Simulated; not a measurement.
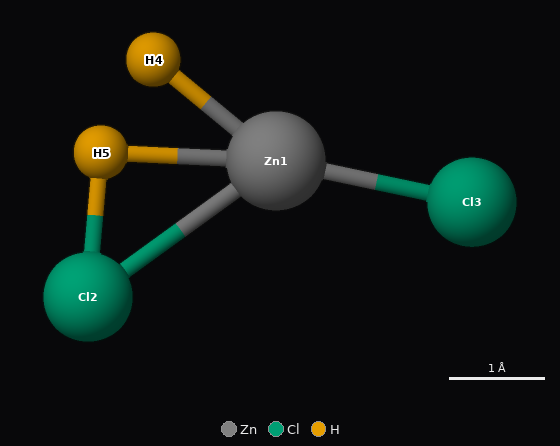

The structure as given in the input (ball-and-stick view, seen on its broad side; atoms are numbered from 1 in the order of the input). Sticks mark near contacts. Bond lengths as drawn: Cl–H 1.53 Å, Cl–Zn 2.11 to 2.45 Å and H–Zn 1.67 to 1.85 Å.

# Run report: ZnH₂Cl₂, molecular dynamics (part 1 of 3)

- system: ZnH₂Cl₂
- method: RKS PBE0-D4/def2-SVP

It belongs to a series of runs on one base structure; here: dynamics from the highest image of the converged band. Figures and captions count atoms from 1; the log counts them from 0 in places.

## Input
```yaml
crystal:
  periodic: [false, false, false]
  atoms:
    - { symbol: Zn, position_ang: [-0.623495, -1.0e-06, -0.126086] }
    - { symbol: Cl, position_ang: [0.201711, 1.0e-06, 2.181515] }
    - { symbol: Cl, position_ang: [0.373088, 0.0, -1.983615] }
    - { symbol: H, position_ang: [-2.011383, 0.0, 0.811199] }
    - { symbol: H, position_ang: [-1.22482, 0.0, 1.620387] }
basis:
  gaussian: { orbitals: def2-SVP }
hamiltonian:
  xc: pbe0
  dispersion: d4
md:
  timestep: 0.5
  n_steps: 200
  ensemble: nve
  temperature: 100.0
  initial_velocities: maxwell_boltzmann
  seed: 3573
```

Command:
```bash
dft run input.yaml --threads 1 --pin off --max-ram 2048MiB --backend cpu --events-out ev --progress --plain --runs-dir out
```

## Output
```
Engine: dft, aarch64-unknown-linux-gnu
Functional definition: PBE0
  parameter a = 0.25
  parameter kappa = 0.804
  parameter beta = 0.06672455060314922
  exchange = (1 - a)*pbe_x(kappa = kappa, mu = beta*pi^2/3) + a*exact_x
  correlation = pbe_c(beta = beta)
768 factors; integrals over basis functions are off by at most 3.6e-4 eV
mean field evaluation 1: about -73466.8599 eV, gradient 3.2e1 eV
mean field evaluation 2: about -73465.4757 eV, gradient 4.4e1 eV
mean field evaluation 4: about -73468.6187 eV, gradient 5.3e-1 eV
mean field evaluation 8: about -73468.6829 eV, gradient 5.3e-2 eV
mean field evaluation 16: about -73468.6829 eV, gradient 3.1e-5 eV
mean field -73468.68292987 eV, -2699.9242988110 hartree, gradient 3.1e-5 eV, S^2 0.000000; 0 other end points of the search recorded, 0 dependent functions left out
the calculation of the forces begins
reference -73468.68295958 eV, -2699.9242999027 hartree; 33, 33 occupied and 44, 44 virtual orbitals, 768 factors
md step     0: t =     0.00 fs  T =   100.0 K  F+E_penalty+E_count = -73468.77066275 eV  E_kin = 0.038778 eV  conserved = -73468.73188475 eV  (28 SCF iters)
these checks for a lower state are left out or cut short: starts, cluster_reference, orbital_swaps, neighbouring_geometries, increment
768 factors; integrals over basis functions are off by at most 3.7e-4 eV
mean field -73468.68253470 eV, -2699.9242842887 hartree, gradient 9.3e-6 eV, S^2 0.000000; 0 other end points of the search recorded, 0 dependent functions left out
the calculation of the forces begins
reference -73468.68256441 eV, -2699.9242853805 hartree; 33, 33 occupied and 44, 44 virtual orbitals, 768 factors
md step     1: t =     0.50 fs  T =    98.9 K  F+E_penalty+E_count = -73468.77023783 eV  E_kin = 0.038355 eV  conserved = -73468.73188276 eV  (24 SCF iters)
[... from here on the SCF iterations and repeated set-up lines of each step are left out, up to the last step ...]
md step     2: t =     1.00 fs  T =    95.8 K  F+E_penalty+E_count = -73468.76901983 eV  E_kin = 0.037143 eV  conserved = -73468.73187695 eV  (24 SCF iters)
md step     3: t =     1.50 fs  T =    90.9 K  F+E_penalty+E_count = -73468.76709942 eV  E_kin = 0.035231 eV  conserved = -73468.73186805 eV  (24 SCF iters)
md step     4: t =     2.00 fs  T =    84.5 K  F+E_penalty+E_count = -73468.76461748 eV  E_kin = 0.032761 eV  conserved = -73468.73185681 eV  (23 SCF iters)
md step     5: t =     2.50 fs  T =    77.1 K  F+E_penalty+E_count = -73468.76175327 eV  E_kin = 0.029909 eV  conserved = -73468.73184418 eV  (22 SCF iters)
md step     6: t =     3.00 fs  T =    69.3 K  F+E_penalty+E_count = -73468.75870953 eV  E_kin = 0.026878 eV  conserved = -73468.73183125 eV  (23 SCF iters)
md step     7: t =     3.50 fs  T =    61.6 K  F+E_penalty+E_count = -73468.75569578 eV  E_kin = 0.023877 eV  conserved = -73468.73181862 eV  (24 SCF iters)
md step     8: t =     4.00 fs  T =    54.4 K  F+E_penalty+E_count = -73468.75291329 eV  E_kin = 0.021106 eV  conserved = -73468.73180750 eV  (23 SCF iters)
md step     9: t =     4.50 fs  T =    48.3 K  F+E_penalty+E_count = -73468.75053921 eV  E_kin = 0.018741 eV  conserved = -73468.73179867 eV  (24 SCF iters)
md step    10: t =     5.00 fs  T =    43.6 K  F+E_penalty+E_count = -73468.74871434 eV  E_kin = 0.016922 eV  conserved = -73468.73179270 eV  (24 SCF iters)
md step    11: t =     5.50 fs  T =    40.6 K  F+E_penalty+E_count = -73468.74753379 eV  E_kin = 0.015744 eV  conserved = -73468.73178994 eV  (24 SCF iters)
md step    12: t =     6.00 fs  T =    39.3 K  F+E_penalty+E_count = -73468.74704162 eV  E_kin = 0.015251 eV  conserved = -73468.73179047 eV  (21 SCF iters)
md step    13: t =     6.50 fs  T =    39.8 K  F+E_penalty+E_count = -73468.74722947 eV  E_kin = 0.015435 eV  conserved = -73468.73179411 eV  (20 SCF iters)
md step    14: t =     7.00 fs  T =    41.9 K  F+E_penalty+E_count = -73468.74803949 eV  E_kin = 0.016239 eV  conserved = -73468.73180045 eV  (20 SCF iters)
md step    15: t =     7.50 fs  T =    45.3 K  F+E_penalty+E_count = -73468.74937099 eV  E_kin = 0.017562 eV  conserved = -73468.73180892 eV  (20 SCF iters)
md step    16: t =     8.00 fs  T =    49.7 K  F+E_penalty+E_count = -73468.75109022 eV  E_kin = 0.019272 eV  conserved = -73468.73181863 eV  (24 SCF iters)
md step    17: t =     8.50 fs  T =    54.7 K  F+E_penalty+E_count = -73468.75304306 eV  E_kin = 0.021214 eV  conserved = -73468.73182875 eV  (24 SCF iters)
md step    18: t =     9.00 fs  T =    59.9 K  F+E_penalty+E_count = -73468.75506866 eV  E_kin = 0.023230 eV  conserved = -73468.73183840 eV  (24 SCF iters)
md step    19: t =     9.50 fs  T =    64.9 K  F+E_penalty+E_count = -73468.75701377 eV  E_kin = 0.025167 eV  conserved = -73468.73184674 eV  (24 SCF iters)
md step    20: t =    10.00 fs  T =    69.4 K  F+E_penalty+E_count = -73468.75874636 eV  E_kin = 0.026893 eV  conserved = -73468.73185311 eV  (24 SCF iters)
md step    21: t =    10.50 fs  T =    73.0 K  F+E_penalty+E_count = -73468.76016700 eV  E_kin = 0.028310 eV  conserved = -73468.73185672 eV  (24 SCF iters)
md step    22: t =    11.00 fs  T =    75.7 K  F+E_penalty+E_count = -73468.76121867 eV  E_kin = 0.029361 eV  conserved = -73468.73185748 eV  (24 SCF iters)
md step    23: t =    11.50 fs  T =    77.5 K  F+E_penalty+E_count = -73468.76189118 eV  E_kin = 0.030036 eV  conserved = -73468.73185509 eV  (27 SCF iters)
md step    24: t =    12.00 fs  T =    78.3 K  F+E_penalty+E_count = -73468.76222303 eV  E_kin = 0.030373 eV  conserved = -73468.73184956 eV  (24 SCF iters)
md step    25: t =    12.50 fs  T =    78.5 K  F+E_penalty+E_count = -73468.76229886 eV  E_kin = 0.030457 eV  conserved = -73468.73184161 eV  (24 SCF iters)
md step    26: t =    13.00 fs  T =    78.4 K  F+E_penalty+E_count = -73468.76224178 eV  E_kin = 0.030410 eV  conserved = -73468.73183213 eV  (24 SCF iters)
md step    27: t =    13.50 fs  T =    78.3 K  F+E_penalty+E_count = -73468.76220190 eV  E_kin = 0.030381 eV  conserved = -73468.73182137 eV  (24 SCF iters)
md step    28: t =    14.00 fs  T =    78.7 K  F+E_penalty+E_count = -73468.76234492 eV  E_kin = 0.030534 eV  conserved = -73468.73181086 eV  (24 SCF iters)
md step    29: t =    14.50 fs  T =    80.0 K  F+E_penalty+E_count = -73468.76283525 eV  E_kin = 0.031034 eV  conserved = -73468.73180115 eV  (24 SCF iters)
md step    30: t =    15.00 fs  T =    82.6 K  F+E_penalty+E_count = -73468.76382280 eV  E_kin = 0.032029 eV  conserved = -73468.73179334 eV  (24 SCF iters)
md step    31: t =    15.50 fs  T =    86.8 K  F+E_penalty+E_count = -73468.76542863 eV  E_kin = 0.033641 eV  conserved = -73468.73178804 eV  (24 SCF iters)
md step    32: t =    16.00 fs  T =    92.7 K  F+E_penalty+E_count = -73468.76773430 eV  E_kin = 0.035949 eV  conserved = -73468.73178580 eV  (24 SCF iters)
md step    33: t =    16.50 fs  T =   100.5 K  F+E_penalty+E_count = -73468.77077380 eV  E_kin = 0.038987 eV  conserved = -73468.73178698 eV  (23 SCF iters)
md step    34: t =    17.00 fs  T =   110.2 K  F+E_penalty+E_count = -73468.77452842 eV  E_kin = 0.042737 eV  conserved = -73468.73179184 eV  (25 SCF iters)
md step    35: t =    17.50 fs  T =   121.5 K  F+E_penalty+E_count = -73468.77892430 eV  E_kin = 0.047124 eV  conserved = -73468.73180054 eV  (25 SCF iters)
md step    36: t =    18.00 fs  T =   134.1 K  F+E_penalty+E_count = -73468.78383143 eV  E_kin = 0.052018 eV  conserved = -73468.73181333 eV  (24 SCF iters)
md step    37: t =    18.50 fs  T =   147.6 K  F+E_penalty+E_count = -73468.78906301 eV  E_kin = 0.057233 eV  conserved = -73468.73183025 eV  (24 SCF iters)
md step    38: t =    19.00 fs  T =   161.2 K  F+E_penalty+E_count = -73468.79437573 eV  E_kin = 0.062524 eV  conserved = -73468.73185156 eV  (29 SCF iters)
md step    39: t =    19.50 fs  T =   174.3 K  F+E_penalty+E_count = -73468.79947104 eV  E_kin = 0.067594 eV  conserved = -73468.73187738 eV  (29 SCF iters)
md step    40: t =    20.00 fs  T =   185.9 K  F+E_penalty+E_count = -73468.80399971 eV  E_kin = 0.072093 eV  conserved = -73468.73190645 eV  (29 SCF iters)
md step    41: t =    20.50 fs  T =   195.1 K  F+E_penalty+E_count = -73468.80757915 eV  E_kin = 0.075642 eV  conserved = -73468.73193705 eV  (29 SCF iters)
md step    42: t =    21.00 fs  T =   200.8 K  F+E_penalty+E_count = -73468.80982625 eV  E_kin = 0.077861 eV  conserved = -73468.73196542 eV  (29 SCF iters)
md step    43: t =    21.50 fs  T =   202.3 K  F+E_penalty+E_count = -73468.81041715 eV  E_kin = 0.078431 eV  conserved = -73468.73198570 eV  (29 SCF iters)
md step    44: t =    22.00 fs  T =   199.0 K  F+E_penalty+E_count = -73468.80917563 eV  E_kin = 0.077185 eV  conserved = -73468.73199041 eV  (26 SCF iters)
md step    45: t =    22.50 fs  T =   191.4 K  F+E_penalty+E_count = -73468.80618120 eV  E_kin = 0.074209 eV  conserved = -73468.73197230 eV  (29 SCF iters)
md step    46: t =    23.00 fs  T =   180.4 K  F+E_penalty+E_count = -73468.80186887 eV  E_kin = 0.069941 eV  conserved = -73468.73192763 eV  (29 SCF iters)
md step    47: t =    23.50 fs  T =   168.2 K  F+E_penalty+E_count = -73468.79707145 eV  E_kin = 0.065212 eV  conserved = -73468.73185956 eV  (29 SCF iters)
md step    48: t =    24.00 fs  T =   157.7 K  F+E_penalty+E_count = -73468.79295065 eV  E_kin = 0.061170 eV  conserved = -73468.73178042 eV  (23 SCF iters)
md step    49: t =    24.50 fs  T =   152.3 K  F+E_penalty+E_count = -73468.79078754 eV  E_kin = 0.059074 eV  conserved = -73468.73171361 eV  (24 SCF iters)
md step    50: t =    25.00 fs  T =   154.6 K  F+E_penalty+E_count = -73468.79164571 eV  E_kin = 0.059964 eV  conserved = -73468.73168170 eV  (24 SCF iters)
md step    51: t =    25.50 fs  T =   165.9 K  F+E_penalty+E_count = -73468.79602305 eV  E_kin = 0.064323 eV  conserved = -73468.73170012 eV  (23 SCF iters)
md step    52: t =    26.00 fs  T =   185.3 K  F+E_penalty+E_count = -73468.80362165 eV  E_kin = 0.071853 eV  conserved = -73468.73176910 eV  (23 SCF iters)
md step    53: t =    26.50 fs  T =   210.1 K  F+E_penalty+E_count = -73468.81335358 eV  E_kin = 0.081481 eV  conserved = -73468.73187216 eV  (24 SCF iters)
md step    54: t =    27.00 fs  T =   236.3 K  F+E_penalty+E_count = -73468.82359964 eV  E_kin = 0.091618 eV  conserved = -73468.73198188 eV  (24 SCF iters)
md step    55: t =    27.50 fs  T =   259.3 K  F+E_penalty+E_count = -73468.83262941 eV  E_kin = 0.100559 eV  conserved = -73468.73207061 eV  (30 SCF iters)
md step    56: t =    28.00 fs  T =   275.7 K  F+E_penalty+E_count = -73468.83902890 eV  E_kin = 0.106910 eV  conserved = -73468.73211923 eV  (30 SCF iters)
md step    57: t =    28.50 fs  T =   283.4 K  F+E_penalty+E_count = -73468.84200312 eV  E_kin = 0.109882 eV  conserved = -73468.73212075 eV  (30 SCF iters)
md step    58: t =    29.00 fs  T =   282.2 K  F+E_penalty+E_count = -73468.84149236 eV  E_kin = 0.109413 eV  conserved = -73468.73207976 eV  (30 SCF iters)
md step    59: t =    29.50 fs  T =   273.6 K  F+E_penalty+E_count = -73468.83811221 eV  E_kin = 0.106104 eV  conserved = -73468.73200779 eV  (30 SCF iters)
md step    60: t =    30.00 fs  T =   260.6 K  F+E_penalty+E_count = -73468.83297610 eV  E_kin = 0.101056 eV  conserved = -73468.73191993 eV  (24 SCF iters)
md step    61: t =    30.50 fs  T =   246.6 K  F+E_penalty+E_count = -73468.82746185 eV  E_kin = 0.095631 eV  conserved = -73468.73183070 eV  (24 SCF iters)
md step    62: t =    31.00 fs  T =   235.2 K  F+E_penalty+E_count = -73468.82297665 eV  E_kin = 0.091223 eV  conserved = -73468.73175338 eV  (24 SCF iters)
md step    63: t =    31.50 fs  T =   229.6 K  F+E_penalty+E_count = -73468.82074655 eV  E_kin = 0.089048 eV  conserved = -73468.73169815 eV  (23 SCF iters)
md step    64: t =    32.00 fs  T =   232.0 K  F+E_penalty+E_count = -73468.82164761 eV  E_kin = 0.089975 eV  conserved = -73468.73167286 eV  (26 SCF iters)
md step    65: t =    32.50 fs  T =   243.4 K  F+E_penalty+E_count = -73468.82607849 eV  E_kin = 0.094396 eV  conserved = -73468.73168283 eV  (24 SCF iters)
md step    66: t =    33.00 fs  T =   263.4 K  F+E_penalty+E_count = -73468.83387734 eV  E_kin = 0.102147 eV  conserved = -73468.73173049 eV  (23 SCF iters)
md step    67: t =    33.50 fs  T =   290.0 K  F+E_penalty+E_count = -73468.84428918 eV  E_kin = 0.112475 eV  conserved = -73468.73181452 eV  (24 SCF iters)
md step    68: t =    34.00 fs  T =   320.0 K  F+E_penalty+E_count = -73468.85600051 eV  E_kin = 0.124073 eV  conserved = -73468.73192762 eV  (30 SCF iters)
md step    69: t =    34.50 fs  T =   348.7 K  F+E_penalty+E_count = -73468.86727070 eV  E_kin = 0.135217 eV  conserved = -73468.73205402 eV  (29 SCF iters)
md step    70: t =    35.00 fs  T =   371.4 K  F+E_penalty+E_count = -73468.87619391 eV  E_kin = 0.144026 eV  conserved = -73468.73216819 eV  (29 SCF iters)
md step    71: t =    35.50 fs  T =   383.9 K  F+E_penalty+E_count = -73468.88110667 eV  E_kin = 0.148870 eV  conserved = -73468.73223644 eV  (29 SCF iters)
md step    72: t =    36.00 fs  T =   383.9 K  F+E_penalty+E_count = -73468.88110331 eV  E_kin = 0.148877 eV  conserved = -73468.73222588 eV  (29 SCF iters)
md step    73: t =    36.50 fs  T =   372.4 K  F+E_penalty+E_count = -73468.87652112 eV  E_kin = 0.144402 eV  conserved = -73468.73211956 eV  (29 SCF iters)
md step    74: t =    37.00 fs  T =   353.9 K  F+E_penalty+E_count = -73468.86916084 eV  E_kin = 0.137227 eV  conserved = -73468.73193410 eV  (30 SCF iters)
md step    75: t =    37.50 fs  T =   335.9 K  F+E_penalty+E_count = -73468.86199058 eV  E_kin = 0.130264 eV  conserved = -73468.73172657 eV  (30 SCF iters)
md step    76: t =    38.00 fs  T =   326.7 K  F+E_penalty+E_count = -73468.85825212 eV  E_kin = 0.126674 eV  conserved = -73468.73157818 eV  (22 SCF iters)
md step    77: t =    38.50 fs  T =   331.8 K  F+E_penalty+E_count = -73468.86023289 eV  E_kin = 0.128678 eV  conserved = -73468.73155518 eV  (22 SCF iters)
md step    78: t =    39.00 fs  T =   352.3 K  F+E_penalty+E_count = -73468.86827954 eV  E_kin = 0.136609 eV  conserved = -73468.73167096 eV  (22 SCF iters)
md step    79: t =    39.50 fs  T =   383.5 K  F+E_penalty+E_count = -73468.88060627 eV  E_kin = 0.148729 eV  conserved = -73468.73187699 eV  (24 SCF iters)
md step    80: t =    40.00 fs  T =   417.6 K  F+E_penalty+E_count = -73468.89402538 eV  E_kin = 0.161935 eV  conserved = -73468.73209059 eV  (30 SCF iters)
md step    81: t =    40.50 fs  T =   446.0 K  F+E_penalty+E_count = -73468.90519756 eV  E_kin = 0.172960 eV  conserved = -73468.73223766 eV  (30 SCF iters)
md step    82: t =    41.00 fs  T =   462.9 K  F+E_penalty+E_count = -73468.91177364 eV  E_kin = 0.179492 eV  conserved = -73468.73228157 eV  (30 SCF iters, 3 dispersion substeps)
md step    83: t =    41.50 fs  T =   466.1 K  F+E_penalty+E_count = -73468.91298659 eV  E_kin = 0.180760 eV  conserved = -73468.73222657 eV  (30 SCF iters, 3 dispersion substeps)
md step    84: t =    42.00 fs  T =   457.8 K  F+E_penalty+E_count = -73468.90962197 eV  E_kin = 0.177519 eV  conserved = -73468.73210338 eV  (26 SCF iters, 3 dispersion substeps)
md step    85: t =    42.50 fs  T =   442.6 K  F+E_penalty+E_count = -73468.90356460 eV  E_kin = 0.171613 eV  conserved = -73468.73195139 eV  (30 SCF iters, 3 dispersion substeps)
md step    86: t =    43.00 fs  T =   426.5 K  F+E_penalty+E_count = -73468.89718693 eV  E_kin = 0.165380 eV  conserved = -73468.73180705 eV  (24 SCF iters, 3 dispersion substeps)
md step    87: t =    43.50 fs  T =   415.4 K  F+E_penalty+E_count = -73468.89277192 eV  E_kin = 0.161075 eV  conserved = -73468.73169737 eV  (24 SCF iters, 3 dispersion substeps)
md step    88: t =    44.00 fs  T =   413.7 K  F+E_penalty+E_count = -73468.89206622 eV  E_kin = 0.160426 eV  conserved = -73468.73164043 eV  (23 SCF iters, 3 dispersion substeps)
md step    89: t =    44.50 fs  T =   423.8 K  F+E_penalty+E_count = -73468.89597905 eV  E_kin = 0.164333 eV  conserved = -73468.73164614 eV  (22 SCF iters, 3 dispersion substeps)
md step    90: t =    45.00 fs  T =   445.4 K  F+E_penalty+E_count = -73468.90441863 eV  E_kin = 0.172702 eV  conserved = -73468.73171646 eV  (24 SCF iters, 3 dispersion substeps)
md step    91: t =    45.50 fs  T =   475.6 K  F+E_penalty+E_count = -73468.91626404 eV  E_kin = 0.184419 eV  conserved = -73468.73184474 eV  (24 SCF iters, 3 dispersion substeps)
md step    92: t =    46.00 fs  T =   509.3 K  F+E_penalty+E_count = -73468.92949100 eV  E_kin = 0.197479 eV  conserved = -73468.73201219 eV  (31 SCF iters, 3 dispersion substeps)
md step    93: t =    46.50 fs  T =   539.8 K  F+E_penalty+E_count = -73468.94149448 eV  E_kin = 0.209309 eV  conserved = -73468.73218521 eV  (30 SCF iters, 3 dispersion substeps)
md step    94: t =    47.00 fs  T =   560.4 K  F+E_penalty+E_count = -73468.94963996 eV  E_kin = 0.217325 eV  conserved = -73468.73231506 eV  (30 SCF iters, 3 dispersion substeps)
md step    95: t =    47.50 fs  T =   566.5 K  F+E_penalty+E_count = -73468.95202003 eV  E_kin = 0.219670 eV  conserved = -73468.73234996 eV  (30 SCF iters, 3 dispersion substeps)
md step    96: t =    48.00 fs  T =   557.0 K  F+E_penalty+E_count = -73468.94824700 eV  E_kin = 0.215993 eV  conserved = -73468.73225403 eV  (31 SCF iters, 3 dispersion substeps)
md step    97: t =    48.50 fs  T =   536.2 K  F+E_penalty+E_count = -73468.93996214 eV  E_kin = 0.207927 eV  conserved = -73468.73203541 eV  (30 SCF iters, 3 dispersion substeps)
md step    98: t =    49.00 fs  T =   512.9 K  F+E_penalty+E_count = -73468.93065340 eV  E_kin = 0.198890 eV  conserved = -73468.73176309 eV  (30 SCF iters, 3 dispersion substeps)
md step    99: t =    49.50 fs  T =   497.7 K  F+E_penalty+E_count = -73468.92456386 eV  E_kin = 0.193014 eV  conserved = -73468.73154963 eV  (23 SCF iters, 3 dispersion substeps)
md step   100: t =    50.00 fs  T =   498.9 K  F+E_penalty+E_count = -73468.92497826 eV  E_kin = 0.193482 eV  conserved = -73468.73149629 eV  (22 SCF iters, 3 dispersion substeps)
md step   101: t =    50.50 fs  T =   518.5 K  F+E_penalty+E_count = -73468.93271218 eV  E_kin = 0.201081 eV  conserved = -73468.73163108 eV  (23 SCF iters, 3 dispersion substeps)
md step   102: t =    51.00 fs  T =   551.4 K  F+E_penalty+E_count = -73468.94569524 eV  E_kin = 0.213805 eV  conserved = -73468.73189073 eV  (24 SCF iters, 3 dispersion substeps)
md step   103: t =    51.50 fs  T =   587.3 K  F+E_penalty+E_count = -73468.95991583 eV  E_kin = 0.227756 eV  conserved = -73468.73216027 eV  (30 SCF iters, 3 dispersion substeps)
md step   104: t =    52.00 fs  T =   615.9 K  F+E_penalty+E_count = -73468.97115293 eV  E_kin = 0.238815 eV  conserved = -73468.73233790 eV  (25 SCF iters, 3 dispersion substeps)
md step   105: t =    52.50 fs  T =   629.7 K  F+E_penalty+E_count = -73468.97654336 eV  E_kin = 0.244166 eV  conserved = -73468.73237764 eV  (30 SCF iters, 3 dispersion substeps)
md step   106: t =    53.00 fs  T =   626.8 K  F+E_penalty+E_count = -73468.97533421 eV  E_kin = 0.243043 eV  conserved = -73468.73229137 eV  (31 SCF iters, 3 dispersion substeps)
md step   107: t =    53.50 fs  T =   610.2 K  F+E_penalty+E_count = -73468.96875278 eV  E_kin = 0.236627 eV  conserved = -73468.73212581 eV  (30 SCF iters, 3 dispersion substeps)
md step   108: t =    54.00 fs  T =   586.4 K  F+E_penalty+E_count = -73468.95931929 eV  E_kin = 0.227384 eV  conserved = -73468.73193505 eV  (30 SCF iters, 3 dispersion substeps)
md step   109: t =    54.50 fs  T =   562.8 K  F+E_penalty+E_count = -73468.95000251 eV  E_kin = 0.218237 eV  conserved = -73468.73176519 eV  (24 SCF iters, 3 dispersion substeps)
```

Run time: the PBE0-D4/def2-SVP dynamics run behind this (5 atoms in its input) took 10 min of wall time on one thread of Arm Neoverse V1, with a peak memory of 0.18 GiB. The host was shared with other jobs. The program was a development build.
